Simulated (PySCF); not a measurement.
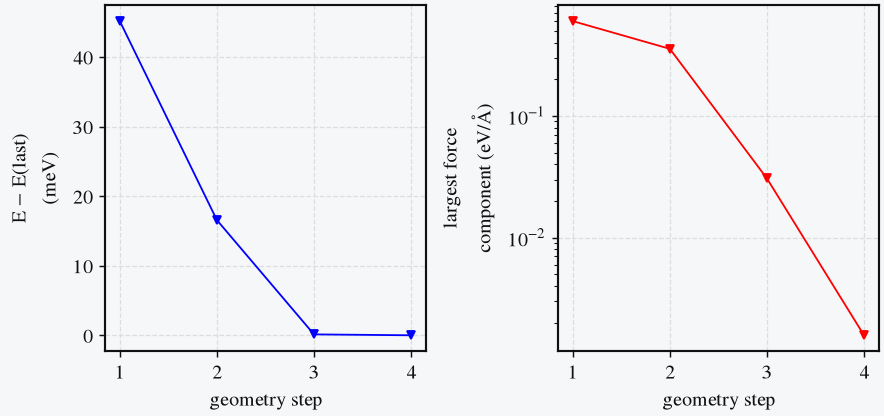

History of a geometry optimisation. The start has point group D3h, which is kept. A held symmetry can leave a saddle point.

System: TiH3 molecule, multiplicity 2.
Method: UKS-based PBE0, Ti def2-TZVP, H def2-TZVP; non-relativistic Hamiltonian; density fitting in PySCF.

> How did it end, and what did it gain?

The optimisation met its thresholds at geometry 4, counting the start as the first. The energy fell by about 45 meV from the first step to the last. The largest force component goes from about 0.6 eV/Å at the start to 1.6 × 10⁻³ eV/Å at the end.

The PySCF run behind this (4 atoms in its input) needed 3 s of wall time on 4 threads (processor not recorded).
